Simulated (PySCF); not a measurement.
# Si$_{2}$N$_{3}$H$_{7}$: geometry relaxation

Si$_{2}$N$_{3}$H$_{7}$, SMILES N[SiH]1N[SiH2]N1, computed with PBE0-D3(BJ)/def2-SVP geometry optimisation, gas phase (PySCF 2.14.0).

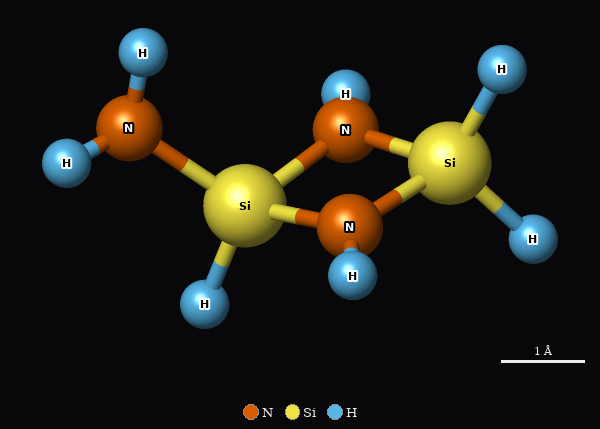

Figure 1. The input geometry (ball-and-stick view, seen at a tilt).

### The input
```
{"job": {"xc": "PBE0", "basis": "def2-SVP", "d3": "d3bj", "grid": 1, "shake": 0.01, "kind": "geom"}, "charge": 0, "multiplicity": 1}
N      2.208570     0.124360     0.137910
Si     0.643130    -0.610150     0.045310
N     -0.552490    -0.127100    -1.156110
Si    -1.702810     0.417720    -0.019560
N     -0.487380     0.115650     1.138340
H      2.929780    -0.217880    -0.431020
H      2.227090     1.154580     0.126220
H      0.878210    -2.038280     0.140160
H     -0.612840    -0.336240    -2.104110
H     -2.902200    -0.464670     0.110740
H     -2.092410     1.823450    -0.154150
H     -0.496960     0.130270     2.157250
```

The first line tells a small driver script what to run in PySCF; the rest is the geometry in Å.

Launch command:
```bash
OMP_NUM_THREADS=1 python <driver script> task.json out
```

### The program's output
```
step   0  E = -746.82558269  max force = 0.045323
step   1  E = -746.83257887  max force = 0.008860
step   2  E = -746.83343760  max force = 0.003221
step   3  E = -746.83379895  max force = 0.003134
step   4  E = -746.83405686  max force = 0.002068
step   5  E = -746.83417556  max force = 0.001884
step   6  E = -746.83428866  max force = 0.001597
step   7  E = -746.83435792  max force = 0.001347
step   8  E = -746.83441530  max force = 0.001006
step   9  E = -746.83445892  max force = 0.001157
step  10  E = -746.83448244  max force = 0.000886
step  11  E = -746.83448877  max force = 0.000663
step  12  E = -746.83449094  max force = 0.000381
optimisation converged
```

### Trajectory as extended XYZ (Å, eV, eV/Å), 13 frames, from step=0 to step=12
```
12
Properties=species:S:1:pos:R:3:forces:R:3 step=0 energy=-20322.15922
N     2.2086    0.1244    0.1379   -1.5446   1.1767   0.7330
Si    0.6431   -0.6101    0.0453   -0.2483   1.2194  -0.1232
N    -0.5525   -0.1271   -1.1561    0.9323  -0.1943   0.4655
Si   -1.7028    0.4177   -0.0196   -0.4908  -0.2757  -0.0501
N    -0.4874    0.1157    1.1383    0.5769  -0.1288   2.3306
H     2.9298   -0.2179   -0.4310    1.3971  -0.7420  -0.9223
H     2.2271    1.1546    0.1262   -0.0590  -0.6162   0.0520
H     0.8782   -2.0383    0.1402    0.1846  -0.8019  -0.0547
H    -0.6128   -0.3362   -2.1041   -0.1396  -0.3823  -1.9557
H    -2.9022   -0.4647    0.1107   -0.2382   0.1566  -0.0129
H    -2.0924    1.8235   -0.1542   -0.3937   0.5480  -0.0371
H    -0.4970    0.1303    2.1572    0.0234   0.0405  -0.4253
12
Properties=species:S:1:pos:R:3:forces:R:3 step=1 energy=-20322.34960
N     2.1709    0.2851   -0.0135    0.1450   0.0457  -0.2456
Si    0.6771   -0.5661    0.0863    0.1267  -0.2157  -0.2141
N    -0.5517   -0.2250   -1.1261   -0.0942  -0.0220   0.1209
Si   -1.6935    0.3261    0.0696   -0.3242   0.1581  -0.0069
N    -0.4464    0.0569    1.2658   -0.0024  -0.0489  -0.4556
H     2.9320   -0.0991   -0.5760   -0.2025  -0.0072   0.2569
H     2.0835    1.2801   -0.2079    0.0666  -0.0024   0.0890
H     1.0418   -2.0156    0.1735    0.0542   0.0917   0.0396
H    -0.6230   -0.4471   -2.1144    0.0031   0.0948   0.3345
H    -2.9490   -0.4799    0.2317    0.0849  -0.0889   0.0038
H    -2.1804    1.7435   -0.0696    0.1302  -0.0487   0.0041
H    -0.4202    0.1115    2.2705    0.0125   0.0435   0.0732
12
Properties=species:S:1:pos:R:3:forces:R:3 step=2 energy=-20322.37296
N     2.1767    0.2833   -0.0191   -0.0771   0.0571  -0.1339
Si    0.6794   -0.5645    0.0673    0.0163  -0.0039  -0.1060
N    -0.5708   -0.2210   -1.1163   -0.0011  -0.0700  -0.1656
Si   -1.7130    0.3259    0.0712   -0.1085   0.0522   0.0892
N    -0.4436    0.0630    1.2395   -0.0104  -0.0002   0.1398
H     2.9425   -0.1143   -0.5545   -0.0030  -0.0536   0.1115
H     2.1194    1.2843   -0.1885    0.0466  -0.0223   0.0633
H     1.0542   -2.0070    0.1619    0.0473   0.0181   0.0011
H    -0.6526   -0.4403   -2.0975   -0.0061   0.0230  -0.0063
H    -2.9494   -0.5041    0.2462    0.0343  -0.0414  -0.0027
H    -2.1949    1.7401   -0.0654    0.0462   0.0002  -0.0032
H    -0.4068    0.1249    2.2452    0.0155   0.0407   0.0128
12
Properties=species:S:1:pos:R:3:forces:R:3 step=3 energy=-20322.38280
N     2.1757    0.2819   -0.0288   -0.1612   0.0570  -0.0822
Si    0.6742   -0.5565    0.0482   -0.0079   0.0697  -0.0434
N    -0.5906   -0.2186   -1.1247    0.0545  -0.0438   0.0118
Si   -1.7243    0.3215    0.0773    0.0076  -0.0003   0.0737
N    -0.4391    0.0723    1.2313   -0.0214  -0.0197   0.1314
H     2.9518   -0.1341   -0.5291    0.0813  -0.0588   0.0428
H     2.1534    1.2871   -0.1724    0.0344  -0.0117   0.0337
H     1.0636   -1.9934    0.1452    0.0149  -0.0257  -0.0219
H    -0.6831   -0.4351   -2.1034   -0.0071  -0.0084  -0.0998
H    -2.9425   -0.5307    0.2655   -0.0020  -0.0048  -0.0057
H    -2.2082    1.7329   -0.0560   -0.0103   0.0180  -0.0051
H    -0.3900    0.1432    2.2369    0.0172   0.0284  -0.0353
12
Properties=species:S:1:pos:R:3:forces:R:3 step=4 energy=-20322.38981
N     2.1705    0.2837   -0.0485   -0.1064   0.0217  -0.0877
Si    0.6674   -0.5458    0.0243    0.0127   0.0634   0.0434
N    -0.6139   -0.2178   -1.1321    0.0340  -0.0113   0.0630
Si   -1.7361    0.3148    0.0895    0.0953  -0.0180   0.0257
N    -0.4314    0.0817    1.2247   -0.0429  -0.0529   0.0217
H     2.9665   -0.1563   -0.4932    0.0666  -0.0242   0.0328
H     2.1916    1.2915   -0.1603    0.0117   0.0054   0.0071
H     1.0734   -1.9795    0.1162   -0.0227  -0.0258  -0.0333
H    -0.7193   -0.4317   -2.1111    0.0005  -0.0089  -0.0516
H    -2.9365   -0.5582    0.2926   -0.0240   0.0245  -0.0062
H    -2.2278    1.7237   -0.0399   -0.0425   0.0041  -0.0022
H    -0.3633    0.1645    2.2277    0.0176   0.0219  -0.0127
12
Properties=species:S:1:pos:R:3:forces:R:3 step=5 energy=-20322.39304
N     2.1657    0.2875   -0.0681   -0.0368   0.0034  -0.0933
Si    0.6644   -0.5401    0.0106    0.0384   0.0310   0.0781
N    -0.6270   -0.2187   -1.1332   -0.0069   0.0149   0.0440
Si   -1.7409    0.3101    0.1003    0.0969  -0.0099  -0.0138
N    -0.4253    0.0833    1.2230   -0.0442  -0.0686  -0.0140
H     2.9784   -0.1658   -0.4676    0.0275  -0.0029   0.0350
H     2.2096    1.2956   -0.1636   -0.0051   0.0070   0.0002
H     1.0768   -1.9736    0.0929   -0.0290  -0.0113  -0.0236
H    -0.7401   -0.4308   -2.1126    0.0053  -0.0029  -0.0054
H    -2.9361   -0.5683    0.3106   -0.0225   0.0229  -0.0027
H    -2.2410    1.7169   -0.0264   -0.0370  -0.0042   0.0021
H    -0.3435    0.1742    2.2241    0.0137   0.0206  -0.0068
12
Properties=species:S:1:pos:R:3:forces:R:3 step=6 energy=-20322.39612
N     2.1593    0.2939   -0.0987    0.0313  -0.0050  -0.0821
Si    0.6632   -0.5356   -0.0026    0.0440  -0.0096   0.0817
N    -0.6402   -0.2197   -1.1306   -0.0415   0.0406   0.0081
Si   -1.7435    0.3047    0.1151    0.0477   0.0060  -0.0503
N    -0.4175    0.0793    1.2238   -0.0292  -0.0762  -0.0232
H     2.9934   -0.1708   -0.4366   -0.0099   0.0066   0.0267
H     2.2211    1.3016   -0.1815   -0.0202   0.0076  -0.0009
H     1.0786   -1.9697    0.0646   -0.0170   0.0050   0.0002
H    -0.7613   -0.4288   -2.1104    0.0078   0.0022   0.0265
H    -2.9382   -0.5732    0.3317   -0.0077   0.0076   0.0029
H    -2.2545    1.7088   -0.0070   -0.0124  -0.0063   0.0086
H    -0.3194    0.1798    2.2223    0.0071   0.0215   0.0017
12
Properties=species:S:1:pos:R:3:forces:R:3 step=7 energy=-20322.39801
N     2.1541    0.2998   -0.1274    0.0477  -0.0013  -0.0589
Si    0.6641   -0.5347   -0.0092    0.0206  -0.0238   0.0536
N    -0.6481   -0.2192   -1.1263   -0.0363   0.0445  -0.0124
Si   -1.7432    0.3008    0.1270   -0.0087   0.0160  -0.0525
N    -0.4120    0.0704    1.2268   -0.0083  -0.0693  -0.0079
H     3.0039   -0.1686   -0.4163   -0.0196   0.0040   0.0141
H     2.2199    1.3072   -0.2072   -0.0211   0.0035   0.0001
H     1.0801   -1.9690    0.0478    0.0015   0.0114   0.0188
H    -0.7736   -0.4249   -2.1062    0.0063   0.0026   0.0250
H    -2.9404   -0.5735    0.3467    0.0060  -0.0067   0.0050
H    -2.2608    1.7036    0.0111    0.0101  -0.0020   0.0124
H    -0.3029    0.1786    2.2233    0.0020   0.0213   0.0026
12
Properties=species:S:1:pos:R:3:forces:R:3 step=8 energy=-20322.39957
N     2.1478    0.3060   -0.1615    0.0342   0.0045  -0.0297
Si    0.6658   -0.5356   -0.0138   -0.0159  -0.0204   0.0106
N    -0.6548   -0.2170   -1.1207   -0.0076   0.0312  -0.0207
Si   -1.7422    0.2967    0.1395   -0.0517   0.0188  -0.0281
N    -0.4068    0.0568    1.2319    0.0084  -0.0512   0.0091
H     3.0122   -0.1619   -0.4012   -0.0128  -0.0027   0.0026
H     2.2106    1.3133   -0.2430   -0.0123   0.0011  -0.0002
H     1.0841   -1.9690    0.0377    0.0174   0.0106   0.0291
H    -0.7835   -0.4174   -2.1009    0.0025   0.0012   0.0097
H    -2.9413   -0.5747    0.3617    0.0141  -0.0149   0.0028
H    -2.2626    1.6995    0.0340    0.0245   0.0033   0.0132
H    -0.2883    0.1737    2.2264   -0.0009   0.0184   0.0017
12
Properties=species:S:1:pos:R:3:forces:R:3 step=9 energy=-20322.40075
N     2.1399    0.3125   -0.2013    0.0114   0.0117  -0.0050
Si    0.6672   -0.5370   -0.0188   -0.0447  -0.0096  -0.0263
N    -0.6621   -0.2132   -1.1147    0.0228   0.0090  -0.0179
Si   -1.7416    0.2916    0.1539   -0.0595   0.0134   0.0091
N    -0.4012    0.0402    1.2381    0.0119  -0.0265   0.0173
H     3.0179   -0.1521   -0.3897    0.0019  -0.0105  -0.0037
H     2.1970    1.3195   -0.2868   -0.0015   0.0024  -0.0018
H     1.0923   -1.9678    0.0325    0.0226   0.0058   0.0281
H    -0.7941   -0.4069   -2.0955   -0.0019  -0.0004  -0.0054
H    -2.9401   -0.5798    0.3788    0.0130  -0.0136  -0.0031
H    -2.2610    1.6958    0.0634    0.0252   0.0061   0.0099
H    -0.2731    0.1676    2.2302   -0.0011   0.0120  -0.0011
12
Properties=species:S:1:pos:R:3:forces:R:3 step=10 energy=-20322.40140
N     2.1313    0.3181   -0.2424   -0.0019   0.0176   0.0078
Si    0.6674   -0.5376   -0.0254   -0.0456  -0.0009  -0.0418
N    -0.6706   -0.2094   -1.1093    0.0344  -0.0087  -0.0079
Si   -1.7419    0.2860    0.1697   -0.0333   0.0041   0.0352
N    -0.3948    0.0241    1.2440    0.0026  -0.0041   0.0131
H     3.0206   -0.1419   -0.3805    0.0102  -0.0147  -0.0038
H     2.1843    1.3250   -0.3315    0.0033   0.0034  -0.0034
H     1.1034   -1.9648    0.0297    0.0157   0.0009   0.0184
H    -0.8069   -0.3958   -2.0908   -0.0050  -0.0012  -0.0110
H    -2.9376   -0.5884    0.3972    0.0049  -0.0057  -0.0089
H    -2.2577    1.6922    0.0961    0.0142   0.0052   0.0040
H    -0.2565    0.1629    2.2332    0.0007   0.0041  -0.0018
12
Properties=species:S:1:pos:R:3:forces:R:3 step=11 energy=-20322.40157
N     2.1263    0.3214   -0.2670   -0.0039   0.0149   0.0101
Si    0.6667   -0.5373   -0.0308   -0.0214   0.0025  -0.0341
N    -0.6768   -0.2076   -1.1063    0.0234  -0.0124  -0.0004
Si   -1.7426    0.2823    0.1805   -0.0034  -0.0011   0.0339
N    -0.3902    0.0155    1.2472   -0.0067   0.0049   0.0054
H     3.0205   -0.1369   -0.3761    0.0057  -0.0102  -0.0020
H     2.1788    1.3281   -0.3581    0.0027   0.0007  -0.0041
H     1.1114   -1.9618    0.0286    0.0054  -0.0009   0.0083
H    -0.8171   -0.3900   -2.0881   -0.0050  -0.0011  -0.0061
H    -2.9360   -0.5947    0.4086   -0.0017   0.0006  -0.0095
H    -2.2552    1.6901    0.1172    0.0030   0.0024  -0.0001
H    -0.2447    0.1613    2.2344    0.0019  -0.0003  -0.0013
12
Properties=species:S:1:pos:R:3:forces:R:3 step=12 energy=-20322.40163
N     2.1246    0.3229   -0.2759   -0.0036   0.0061   0.0089
Si    0.6662   -0.5367   -0.0336    0.0006   0.0032  -0.0194
N    -0.6798   -0.2078   -1.1050    0.0079  -0.0083   0.0022
Si   -1.7430    0.2809    0.1856    0.0104  -0.0016   0.0196
N    -0.3880    0.0132    1.2484   -0.0092   0.0042   0.0004
H     3.0195   -0.1364   -0.3763   -0.0006  -0.0024  -0.0013
H     2.1782    1.3294   -0.3681    0.0017  -0.0018  -0.0043
H     1.1150   -1.9599    0.0287   -0.0005  -0.0006   0.0020
H    -0.8229   -0.3890   -2.0868   -0.0031  -0.0007  -0.0002
H    -2.9358   -0.5968    0.4127   -0.0035   0.0025  -0.0063
H    -2.2538    1.6894    0.1258   -0.0020   0.0003  -0.0011
H    -0.2389    0.1611    2.2347    0.0020  -0.0009  -0.0004
```

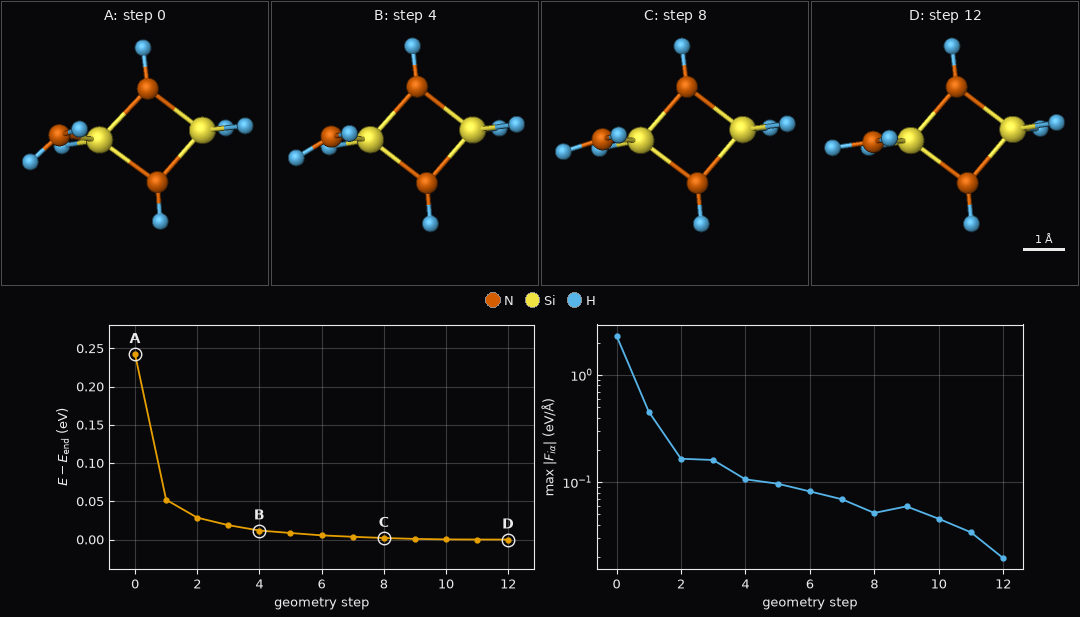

Figure 2. Frames of the relaxation (ball-and-stick view, seen at a tilt) above the curves, on which the letters mark them (steps are counted from 0).

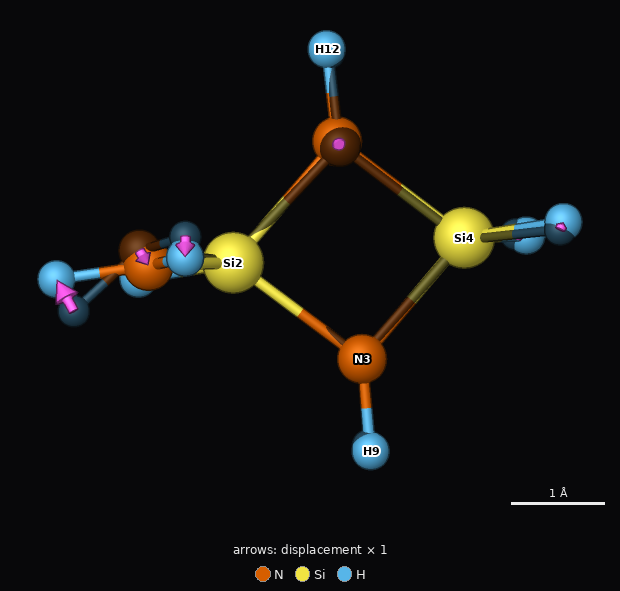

Figure 3. Start (faint) and end (solid) with the displacements as pink arrows, at true length (ball-and-stick view, seen at a tilt). The two geometries are laid on each other by the best rigid fit. H6 moves most after the best rigid fit: 0.40 Å. By element the largest moves are H 0.40 Å, N 0.20 Å, Si 0.04 Å. Distances before and after: Si2–H8 1.450 → 1.494 Å, N3–H9 0.973 → 1.009 Å, N3–Si4 1.706 → 1.742 Å, Si4–H11 1.465 → 1.500 Å. Among the angles that change: Si2–N1–H7 116.1° → 123.9°, N1–Si2–N5 112.2° → 117.4°, H10–Si4–H11 111.2° → 106.6°. After 12 geometry steps the energy has fallen by 0.242 eV. The largest force component goes from 2.3 to 0.02 eV/Å. (Atoms are counted from 1 in the order of the input.)

### Key numbers

```csv
quantity,value
outcome,converged
total energy,−746.834491 hartree
dipole moment,1.60 D
point group,C1
hardware,"1 CPU thread, shared host"
wall time,67 s
peak memory,0.47 GiB
```

Hardware used: one thread of Arm Neoverse V1. The machine was shared with other jobs.
